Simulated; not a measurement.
# C3H8O4P: single-point calculation

System: C3H8O4P, multiplicity 2.
Method: SVWN5/def2-SVP, UKS.

The geometry was optimised with r2SCAN/def2-SVP.

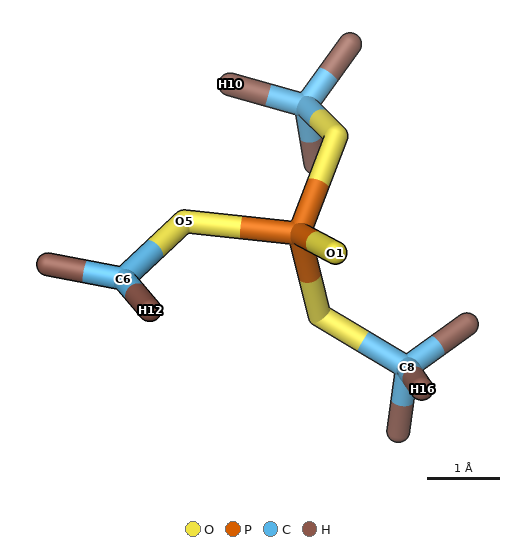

*The structure (stick view, seen at a tilt; atoms are numbered from 1 in the order of the input).*

## Key numbers

```tsv
quantity	value
outcome	converged
total energy	−756.465635 hartree
basis functions	156
⟨S²⟩	0.752
SCF solution under orbital rotations	stable
hardware	8 threads of Arm Neoverse V2, 24 GiB of memory available, shared host
wall time	0.94 s (CPU time 6.2 s)
peak memory	0.26 GiB
```

## Input
```yaml
crystal:
  periodic: [false, false, false]
  atoms:
    - {symbol: O, position_ang: [0.178330, -0.362223, 2.095411]}
    - {symbol: P, position_ang: [0.245022, -0.152979, 0.636684]}
    - {symbol: O, position_ang: [1.500790, -0.841575, -0.074590]}
    - {symbol: C, position_ang: [1.731137, -0.701590, -1.478607]}
    - {symbol: O, position_ang: [0.390390, 1.377710, 0.101974]}
    - {symbol: C, position_ang: [-0.300290, 2.389692, 0.727651]}
    - {symbol: O, position_ang: [-1.050555, -0.624037, -0.206787]}
    - {symbol: C, position_ang: [-1.766623, -1.784909, 0.229260]}
    - {symbol: H, position_ang: [0.826490, -0.960488, -2.051647]}
    - {symbol: H, position_ang: [2.031891, 0.330143, -1.716712]}
    - {symbol: H, position_ang: [2.543291, -1.393192, -1.736428]}
    - {symbol: H, position_ang: [-0.597504, 2.230774, 1.767396]}
    - {symbol: H, position_ang: [-0.129257, 3.372158, 0.288550]}
    - {symbol: H, position_ang: [-2.739854, -1.767884, -0.278033]}
    - {symbol: H, position_ang: [-1.225055, -2.703859, -0.049938]}
    - {symbol: H, position_ang: [-1.908533, -1.763590, 1.320385]}
basis:
  gaussian:
    orbitals: def2-SVP
magnetization:
  spin_polarized: true
  initial_magnetization: 1
hamiltonian:
  xc: {name: SVWN5}
```

Launched with:
```bash
dft run job.yaml --threads 8 --pin off --max-ram 17400MiB --events-out events.jsonl --progress --plain --runs-dir runs
```

## The program's output
```
Functional definition: SVWN5
  name "SVWN5"
  exchange = slater_x
  correlation = vwn5_c
1717 factors; their error is unknown
mean field evaluation 1: about -20567.2702 eV, gradient 6.5e1 eV
mean field evaluation 2: about -20523.4181 eV, gradient 1.2e2 eV
mean field evaluation 4: about -20584.2996 eV, gradient 8.3e0 eV
mean field evaluation 8: about -20584.5377 eV, gradient 4.0e-1 eV
mean field evaluation 16: about -20584.4785 eV, gradient 1.3e-3 eV
mean field -20584.47853161 eV, -756.4656333760 hartree, gradient 4.2e-5 eV, S^2 0.751880; 0 other end points of the search recorded, 0 dependent functions left out
reference -20584.47856939 eV, -756.4656347643 hartree; 37, 36 occupied and 119, 120 virtual orbitals, 1717 factors
Total energy: -20584.47856939 eV, -756.4656347643 hartree
```
